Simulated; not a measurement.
# Electron bands of tetragonal CuI monolayer in an electric field

Tetragonal CuI monolayer; a = 3.997 Å in the plane. A PBE calculation by the program (a plane-wave cutoff of 420 eV and 10 × 10 × 1 k-points). The field stands at right angles to the layer. Each panel has its zero at its own valence-band top.

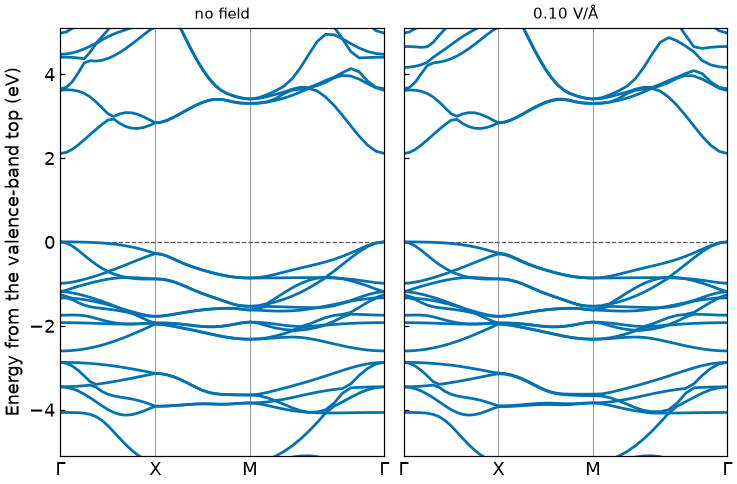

| field | gap on the path (eV) | smallest vertical gap (eV) | valence top | conduction bottom |
| --- | --- | --- | --- | --- |
| no field | 2.11 | 2.11 | Γ | Γ |
| 0.10 V/Å | 2.11 | 2.11 | Γ | Γ |

The gap on this path changes by less than 0.01 eV. Gaps from PBE tend to fall short of measured ones, often by a third or more. Spin–orbit coupling is left out.

Measured cost of the runs behind these results (PBE-D3(BJ), CuI, 4 atoms, k-mesh 10×10×1, cutoff 420 eV), all on 2 threads of Arm Neoverse V1, shared host:

| run | wall time |
| --- | --- |
| SCF, bands and DOS | 40 s |
| SCF and bands | 41 s |
